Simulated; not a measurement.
## Single-point calculation, with input and output: ZrSe2Cl

System: ZrSe2Cl (slab, 4 atoms in the cell).
Method: DFT PBE+D3(BJ), scalar-relativistic, plane waves, PAW, PAW set soft_1, spin-polarised.

Figures and captions count atoms from 1; the log counts them from 0 in places.

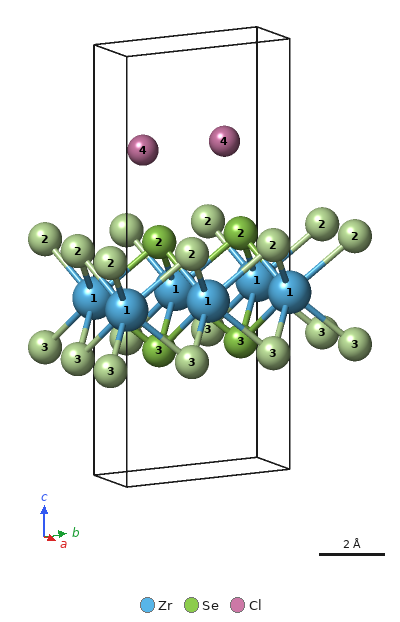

*The structure as given in the input (ball-and-stick view of the 1 × 2 repeat of the cell, with the vacuum cut short, seen slightly off an axis; neighbours outside the cell are drawn fainter; atoms are numbered from 1 in the order of the input).*

The input
```yaml
crystal:
  lattice:
    - [3.6643111486, 0.0, 0.0]
    - [-1.8321555743, 3.1733865421, 0.0]
    - [0.0, 0.0, 20.7858893455]
  atoms:
    - { symbol: Zr, position: [0.0, 0.0, 0.2738850659] }
    - { symbol: Se, position: [0.3333333333, 0.6666666667, 0.35533189] }
    - { symbol: Se, position: [0.3333333333, 0.6666666667, 0.1924382418] }
    - { symbol: Cl, position: [0.6666666667, 1.3333333333, 0.5044715274], spin: 1.0 }
basis:
  ecutwfc: 420
kpoints:
  mp_grid: { grid: [9, 9, 1] }
hamiltonian:
  xc: pbe
  pseudopotentials: { kind: paw, paw: { folder: soft_1 } }
  dispersion: d3bj
scf:
  occupations: { method: gaussian, width: 0.05 }
output:
  forces: true
  eigenvalues: true
  populations: true
magnetization:
  spin_polarized: true
efield:
  axis: 3
  dipole_correction: true
  ramp_width: 0.04
```

Launched with:
```bash
dft run input.yaml --threads 1 --pin off --max-ram 3072MiB --backend cpu --events-out ev --progress --plain --runs-dir out
```

The program's output
```
Engine: dft, x86_64-unknown-linux-gnu
Pseudopotentials: kind: paw
Pseudopotential: Zr, paw, valence charge 12, recommended cutoff 420 eV (normal), [file]
Pseudopotential: Se, paw, valence charge 16, recommended cutoff 420 eV (normal), [file]
Pseudopotential: Cl, paw, valence charge 7, recommended cutoff 420 eV (normal), [file]
Functional definition: PBE
  parameter kappa = 0.804
  parameter beta = 0.06672455060314922
  exchange = pbe_x(kappa = kappa, mu = beta*pi^2/3)
  correlation = pbe_c(beta = beta)
Crystal: 4 atoms, lattice volume = 241.704 Å³
Basis set: ecut = 420 eV, 4701 PW (Γ), exchange–correlation on 50×50×288 points (8 copies of the dense FFT grid, shifted against one another)
Bands: 32, of which v1, the nominal top of the filled ones, is band 26 counted from 1 (25 counted from 0)
Symmetry: 6 space group operations
k-points: 12 of 81 (time reversal used)
Non-local potential: Zr, projectors of the file, l = 0: 3, l = 1: 2, l = 2: 2, l = 3: 1
Non-local potential: Se, projectors of the file, l = 0: 2, l = 1: 2, l = 2: 3, l = 3: 1
Non-local potential: Cl, projectors of the file, l = 0: 2, l = 1: 2, l = 2: 1
PAW form: soft (Blöchl's): semilocal exchange-correlation on the pseudo side does not see the compensation charge
PAW one-centre angular grid: Zr, 590 points (default); XC on 64 Gauss nodes
PAW one-centre angular grid: Se, 590 points (default); XC on 64 Gauss nodes
PAW one-centre angular grid: Cl, 110 points (default); XC on 64 Gauss nodes
Starting moments: Σ|m| = 1 μB on 1 of 4 sites
Initial wavefunctions: pseudopotential atomic-orbital guess
Functional: x = pbe(κ = 0.804, μ = 0.2195149727645171), c = pbe(β = 0.06672455060314922)
SCF iter   1: F=—  HF=-16205.553838 eV  |F-HF|=—  |Δ(HF+E_count)|=         —  Δρ=1.14e-2 (↑1.02e-2 ↓1.14e-2)  dr2=2.09e0  dr2_m=2.43e-2  M=0.848 μB ∫|m|=0.855 μB  β_m=1.00  ethr=3.10e-3  p=-0.000 e·Å  D=-4.88e-6 V/Å  ΔV_dip=0.00 eV  dr2_dipole=4.43e-1  V_vac-E_F(+/−)=7.44/7.44 eV  ⟨swp⟩=7.8  Hψ=3539  notcnv=0  defer=1
Mixer restart at iter 1: flushing history
efield: sawtooth ramp at fractional position 0.8285 (placed from the atoms, in the widest stretch of the axis that holds none; the zero of the levels goes with the place), width 0.0400; the density the first Hamiltonian is built on has a dipole p = -0.000 e·Å; the dipole correction subtracts the counter field D = -4.88e-6 V/Å, which shifts the + side's vacuum level by +0.00 eV against the − side's; the planar-averaged density in the ramp window peaks in size at 7.4e-6 e/Å³
preconditioner: auto → LDOS  [metal: Δε(μ)=0.012 eV  Ē_g=8.479 eV  σ=0.050 eV  W_gap=0.14  n_scr=42 (ndim 8)  ℏωp=11.5 eV  f_vac=0.536  D(μ)=6.58/eV (n_scr^D=56)]
spin=Collinear: LDOS preconditioning applied to the charge; magnetization (m = ρ↑ − ρ↓) channel mixes plain (no charge-response kernel on spin).
SCF iter   2: F=—  HF=-16205.318179 eV  |F-HF|=—  |Δ(HF+E_count)|=   2.36e-1  Δρ=6.85e-3 (↑6.45e-3 ↓6.85e-3)  dr2=9.67e-1  dr2_m=1.75e-3  M=0.836 μB ∫|m|=0.851 μB  β_m=0.50  ethr=3.10e-3  p=-0.021 e·Å  D=-1.61e-2 V/Å  ΔV_dip=0.33 eV  dr2_dipole=3.52e-1  V_vac-E_F(+/−)=7.56/7.22 eV  ⟨swp⟩=2.0  Hψ=1084  notcnv=0  defer=24
density mixer auto → msr1: a metal under ldos (density of states about μ 1.41 of a free-electron gas's, 42 screened modes)
SCF iter   3: F=—  HF=-16205.180224 eV  |F-HF|=—  |Δ(HF+E_count)|=   1.38e-1  Δρ=3.22e-3 (↑3.04e-3 ↓3.22e-3)  dr2=8.36e-2  dr2_m=1.39e-2  M=0.946 μB ∫|m|=0.976 μB  β_m=0.68  ethr=1.90e-3  p=-0.077 e·Å  D=-5.80e-2 V/Å  ΔV_dip=1.20 eV  dr2_dipole=5.33e-2  V_vac-E_F(+/−)=7.89/6.69 eV  ⟨swp⟩=2.0  Hψ=1110  notcnv=0  defer=24
SCF iter   4: F=—  HF=-16205.194582 eV  |F-HF|=—  |Δ(HF+E_count)|=   1.44e-2  Δρ=9.80e-4 (↑8.77e-4 ↓9.80e-4)  dr2=1.03e-2  dr2_m=1.19e-3  M=0.993 μB ∫|m|=1.025 μB  β_m=0.75  ethr=1.64e-4  p=-0.116 e·Å  D=-8.71e-2 V/Å  ΔV_dip=1.81 eV  dr2_dipole=2.60e-3  V_vac-E_F(+/−)=8.13/6.32 eV  ⟨swp⟩=2.0  Hψ=1284  notcnv=0  defer=24
SCF iter   5: F=—  HF=-16205.195559 eV  |F-HF|=—  |Δ(HF+E_count)|=   9.78e-4  Δρ=4.45e-4 (↑3.68e-4 ↓4.45e-4)  dr2=4.46e-3  dr2_m=2.35e-5  M=0.996 μB ∫|m|=1.026 μB  β_m=0.69  ethr=2.02e-5  p=-0.132 e·Å  D=-9.92e-2 V/Å  ΔV_dip=2.06 eV  dr2_dipole=7.10e-6  V_vac-E_F(+/−)=8.19/6.13 eV  ⟨swp⟩=2.3  Hψ=1407  notcnv=0  defer=24
SCF iter   6: F=—  HF=-16205.194877 eV  |F-HF|=—  |Δ(HF+E_count)|=   6.83e-4  Δρ=1.58e-4 (↑1.41e-4 ↓1.58e-4)  dr2=1.31e-3  dr2_m=4.90e-6  M=0.993 μB ∫|m|=1.024 μB  β_m=0.74  ethr=8.74e-6  p=-0.135 e·Å  D=-1.01e-1 V/Å  ΔV_dip=2.11 eV  dr2_dipole=2.45e-5  V_vac-E_F(+/−)=8.20/6.09 eV  ⟨swp⟩=2.2  Hψ=1043  notcnv=0  defer=24
SCF iter   7: F=—  HF=-16205.194835 eV  |F-HF|=—  |Δ(HF+E_count)|=   4.21e-5  Δρ=9.00e-5 (↑9.00e-5 ↓6.85e-5)  dr2=1.22e-4  dr2_m=5.00e-6  M=0.991 μB ∫|m|=1.020 μB  β_m=0.72  ethr=2.57e-6  p=-0.137 e·Å  D=-1.03e-1 V/Å  ΔV_dip=2.13 eV  dr2_dipole=5.17e-6  V_vac-E_F(+/−)=8.19/6.06 eV  ⟨swp⟩=2.0  Hψ=894  notcnv=0  defer=24
SCF iter   8: F=—  HF=-16205.194821 eV  |F-HF|=—  |Δ(HF+E_count)|=   1.35e-5  Δρ=4.12e-5 (↑4.12e-5 ↓4.02e-5)  dr2=2.37e-5  dr2_m=2.65e-6  M=0.990 μB ∫|m|=1.019 μB  β_m=0.82  ethr=2.39e-7  p=-0.138 e·Å  D=-1.03e-1 V/Å  ΔV_dip=2.15 eV  dr2_dipole=6.78e-6  V_vac-E_F(+/−)=8.19/6.04 eV  ⟨swp⟩=2.3  Hψ=1276  notcnv=0  defer=24
SCF iter   9: F=—  HF=-16205.194821 eV  |F-HF|=—  |Δ(HF+E_count)|=   1.66e-7  Δρ=2.33e-5 (↑1.07e-5 ↓2.33e-5)  dr2=1.29e-5  dr2_m=3.15e-7  M=0.991 μB ∫|m|=1.019 μB  β_m=0.78  ethr=4.65e-8  p=-0.138 e·Å  D=-1.04e-1 V/Å  ΔV_dip=2.15 eV  dr2_dipole=5.13e-6  V_vac-E_F(+/−)=8.19/6.04 eV  ⟨swp⟩=2.0  Hψ=1058  notcnv=0  defer=24
SCF iter  10: F=—  HF=-16205.194821 eV  |F-HF|=—  |Δ(HF+E_count)|=   6.46e-7  Δρ=6.76e-6 (↑6.76e-6 ↓5.90e-6)  dr2=1.73e-6  dr2_m=9.40e-9  M=0.991 μB ∫|m|=1.020 μB  β_m=0.78  ethr=2.53e-8  p=-0.138 e·Å  D=-1.04e-1 V/Å  ΔV_dip=2.15 eV  dr2_dipole=5.39e-7  V_vac-E_F(+/−)=8.19/6.04 eV  ⟨swp⟩=1.5  Hψ=988  notcnv=0  defer=24
SCF iter  11: F=—  HF=-16205.194821 eV  |F-HF|=—  |Δ(HF+E_count)|=   8.51e-8  Δρ=2.70e-6 (↑2.56e-6 ↓2.70e-6)  dr2=1.57e-7  dr2_m=1.55e-9  M=0.991 μB ∫|m|=1.020 μB  β_m=0.78  ethr=3.40e-9  p=-0.138 e·Å  D=-1.04e-1 V/Å  ΔV_dip=2.15 eV  dr2_dipole=3.41e-8  V_vac-E_F(+/−)=8.19/6.04 eV  ⟨swp⟩=2.4  Hψ=989  notcnv=0  defer=24
SCF iter  12: F=-16205.194821 eV  HF=-16205.194821 eV  |F-HF|=9.10e-9  |Δ(HF+E_count)|=   2.07e-8  Δρ=1.05e-6 (↑1.05e-6 ↓1.05e-6)  dr2=2.45e-8  dr2_m=6.81e-10  M=0.991 μB ∫|m|=1.020 μB  ethr=1.96e-10  p=-0.138 e·Å  D=-1.04e-1 V/Å  ΔV_dip=2.15 eV  dr2_dipole=4.72e-9  V_vac-E_F(+/−)=8.19/6.04 eV  ⟨swp⟩=12.3  Hψ=3409  notcnv=0
SCF 1 converged in 12 iterations: F = -16205.194821 eV  dr2 = 2.45e-8
  greatest PAW one-centre occupation: 1.000 electrons in one spin orbital (limit 2), on the Se atom at site 1 (counted from 0), in its partial waves of l = 2
```

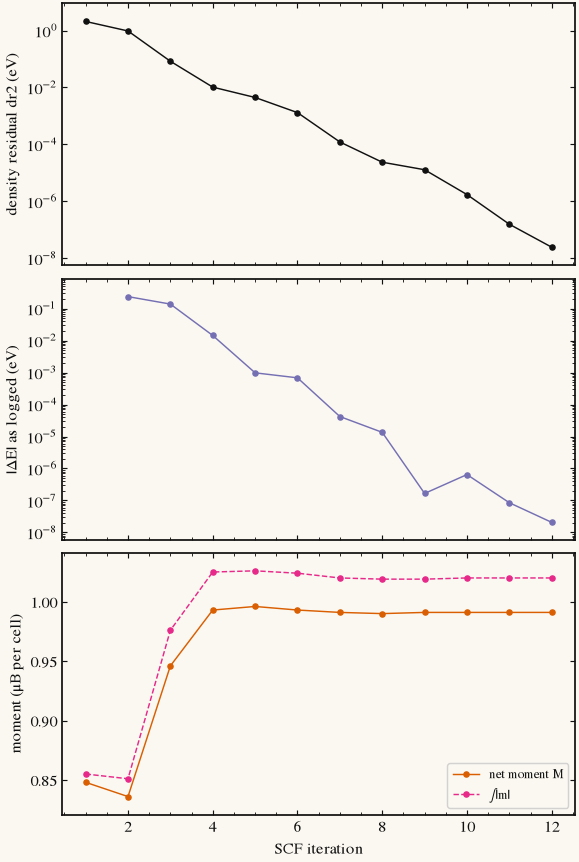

*Convergence of the self-consistent field: density residual dr2, size of the energy change and magnetic moment against the SCF iteration.*

The residual falls at every step. The net moment goes from 0.8 to 1.0 μB per cell.

```
SCF converged after 12 iterations
Magnetization: 0.9910 μB (25.9955 up, 25.0045 down)
Absolute magnetization: 1.0177 μB (∫|ρ↑−ρ↓|, with the PAW one-centre terms)
Spin contamination: 0.0035 ħ² per cell (⟨S²⟩ above its minimum at these occupations)
Per-site moments (μB) at R_I (Å): [(-0.005112324940604874, 1.1176989555518402), (0.05082626758984588, 1.1176989555518402), (0.04046345118627707, 1.1176989555518406), (0.8577670302770702, 1.5115283488074702)]
Free energy (F): -16205.194821 eV
Harris-Foulkes:  -16205.194821 eV  (|F-HF|=9.10e-9)
Internal energy: -16205.190084 eV  (E = F + TS)
E sigma→0 (E₀):  -16205.192452 eV
Entropy (-TS):   -0.004737 eV (-1.184 meV/atom)
Fermi energy:    -1.501474 eV
Dipole field:    D = -0.103654 V/Å  (p = -0.138455 e·Å, saw-weighted, corrected)
Work function:   Φ+ = 8.1895 eV   Φ− = 6.0350 eV
Levels:          The Fermi level and band energies are counted from a zero that moves with the ramp; work functions are not
--- Per-component energies (eV) ---
  E_band       = -1365.659988
  E_kinetic    = 686.633714
  E_local      = -35829.588906  (includes V_loc(G=0)·N_el)
  E_nonlocal   = -603.873135
  E_hartree    = 17668.191577
  E_xc         = -430.740181
  E_vxc        = -477.642563  (∫ρ·V_xc dr)
  E_paw        = -7882.494310  (= ΣΔE_a)
  E_vpaw       = -472.876417  (= ΣTr[D̂ρ^β])
  E_aug_tail   = -0.000698  (compensation charges beyond the density's cutoff)
  E_efield     = 0.007176  (sawtooth field / dipole correction)
  E_vefield    = -4.701849  (∫n·V_field dr)
  E_ewald      = 10187.706787
  E_disp       = -1.032107  (pairwise vdW)
  E_smearing   = -0.004737  (= −TS)
  E_closure    = 0.000000  (closes the sum)
  Σ components = -16205.194821   (vs F -16205.194821, Δ=0.00e0)
--- Forces (eV/Å), atoms counted from 1 ---
  atom   1  Zr    -0.00000000     0.00000000     0.23665670
  atom   2  Se     0.00000000     0.00000000    -0.04726292
  atom   3  Se     0.00000000     0.00000000    -0.01993605
  atom   4  Cl    -0.00000000     0.00000000    -0.16942270
  max |Σ_I F_I| component: 3.50e-5 eV/Å
--- Band table (eV; the first three rows and the last of 24) ---
  k-point 0 ↑: bands = ["-50.3003", "-48.0017", "-48.0017", "-47.9980", "-47.9959", "-47.9959", "-47.9834", "-47.9834", "-47.9720", "-47.9720", "-47.9660", "-28.3157", "-28.2539", "-28.2539", "-15.0297", "-14.2042", "-13.2816", "-5.4694", "-2.9091", "-2.8177", "-2.8177", "-2.0570", "-2.0570", "-1.9127", "-1.9127", "-1.7589", "0.4210", "1.9798", "1.9798", "2.0889", "2.0889", "2.9749"]
  k-point 1 ↑: bands = ["-50.2983", "-48.0017", "-48.0016", "-47.9980", "-47.9959", "-47.9958", "-47.9833", "-47.9833", "-47.9720", "-47.9720", "-47.9659", "-28.3087", "-28.2834", "-28.2603", "-14.9945", "-14.0975", "-13.2472", "-5.3147", "-3.2516", "-2.9641", "-2.7160", "-2.3292", "-2.2668", "-2.1560", "-2.0736", "-1.5896", "0.1905", "1.8404", "1.9878", "1.9881", "2.2592", "3.6621"]
  k-point 2 ↑: bands = ["-50.2934", "-48.0017", "-48.0013", "-47.9978", "-47.9959", "-47.9956", "-47.9831", "-47.9830", "-47.9721", "-47.9719", "-47.9658", "-28.3572", "-28.2908", "-28.2765", "-14.9038", "-13.8154", "-13.1559", "-4.9463", "-4.0805", "-3.4203", "-2.8110", "-2.5889", "-2.5170", "-2.4685", "-2.1914", "-1.6967", "-0.3924", "1.8393", "1.9175", "2.1324", "2.8292", "4.6898"]
  k-point 11 ↓: bands = ["-50.2855", "-47.9939", "-47.9930", "-47.9883", "-47.9879", "-47.9854", "-47.9790", "-47.9785", "-47.9644", "-47.9635", "-47.9560", "-28.4521", "-28.4088", "-28.2497", "-13.7532", "-13.0057", "-12.8420", "-4.9172", "-4.5351", "-4.1601", "-3.9280", "-3.1939", "-2.5261", "-2.2330", "-1.9863", "-1.8035", "-0.1071", "1.2657", "2.9989", "3.0098", "3.6651", "5.6551"]
--- Löwdin populations: 4 sites ---
  site symbol       q [e]    m [muB]
     0     Zr     11.3303    -0.0147
     1     Se     16.1577     0.0693
     2     Se     16.2648     0.0641
     3     Cl      7.0929     0.8728
  spilling = 0.003025 (of n_electrons = 51.000000)
```

File populations.tsv
```
# site	symbol	l	j	q_up	q_dn
# orbitals = lowdin
# n_electrons = 51.000000
# spilling = 0.003025
0	Zr	0_4S	-	0.987685	0.987655
0	Zr	0_5S	-	0.268648	0.269636
0	Zr	1_4P	-	2.996416	2.995506
0	Zr	2_4D	-	1.405039	1.419738
1	Se	0_4S	-	0.912608	0.911415
1	Se	1_4P	-	2.202020	2.133910
1	Se	2_3D	-	4.998858	4.998859
2	Se	0_4S	-	0.908803	0.908755
2	Se	1_4P	-	2.256808	2.192718
2	Se	2_3D	-	4.998866	4.998863
3	Cl	0_3S	-	0.999370	0.999263
3	Cl	1_3P	-	2.983490	2.110780
```

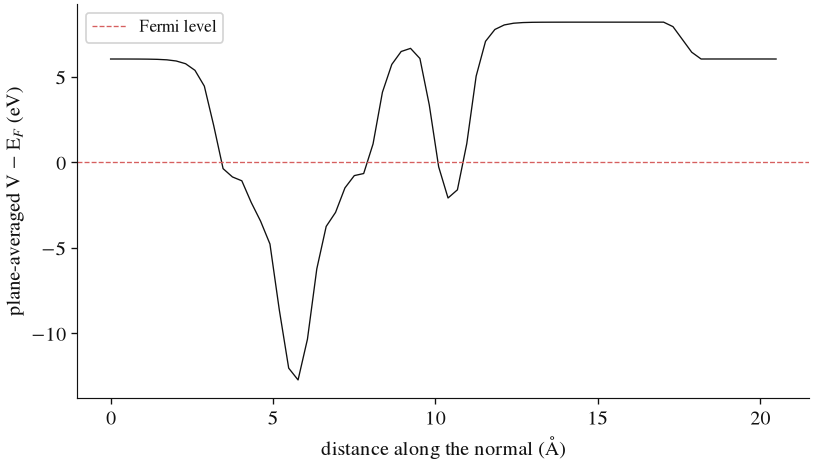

*Plane average of the electrostatic potential energy of an electron across the cell, from the Fermi level.*

The vacuum level lies 8.19 eV above the Fermi level on the upper side and 6.03 eV on the lower.

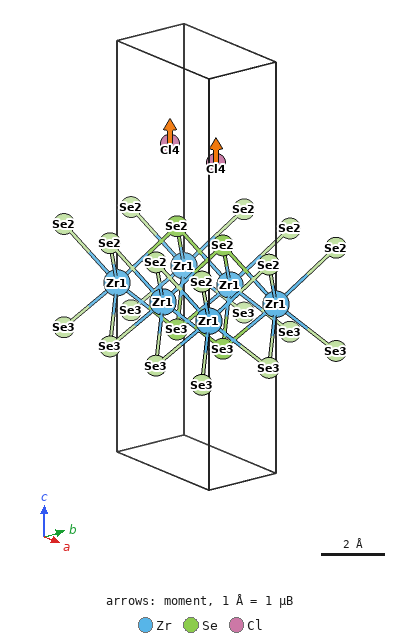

*Magnetic moments of the sites as orange arrows (ball-and-stick view of the 2 × 1 repeat of the cell, with the vacuum cut short, seen slightly off an axis; neighbours outside the cell are drawn fainter; atoms are numbered from 1 in the order of the input); small moments hardly show. The run is collinear, so the axis drawn is arbitrary.*

Site moments: Cl4 (0.86 μB); Se2 (0.05 μB). They are counted near the atoms and needn't add up to the moment of the cell.

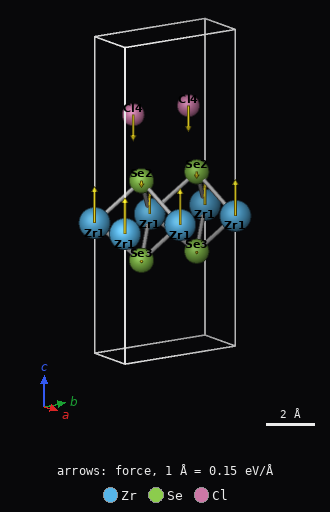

*Forces on the atoms as yellow arrows (ball-and-stick view of the 1 × 2 repeat of the cell, with the vacuum cut short, seen slightly off an axis; atoms are numbered from 1 in the order of the input).*

The largest act on Zr1 (0.24 eV/Å); Cl4 (0.17 eV/Å). The geometry is not a stationary point of this energy.

Summary

```json
{"quantity": "outcome", "value": "converged"}
{"quantity": "electrons treated", "value": "51"}
{"quantity": "free energy", "value": "−16205.1948 eV"}
{"quantity": "work function, top face", "value": "8.19 eV"}
{"quantity": "work function, bottom face", "value": "6.03 eV"}
{"quantity": "Fermi energy", "value": "−1.501 eV"}
{"quantity": "gap on the k-point mesh", "value": "none (metallic)"}
{"quantity": "net moment of the cell", "value": "0.99 μB"}
{"quantity": "integrated absolute moment", "value": "1.02 μB"}
{"quantity": "work function (upper face)", "value": "8.19 eV"}
{"quantity": "largest force (length of the vector)", "value": "0.237 eV/Å"}
{"quantity": "hardware", "value": "1 thread of Intel Xeon (Granite Rapids), 32 GiB of memory available, shared host"}
{"quantity": "wall time", "value": "19 s"}
{"quantity": "peak memory", "value": "0.53 GiB"}
```
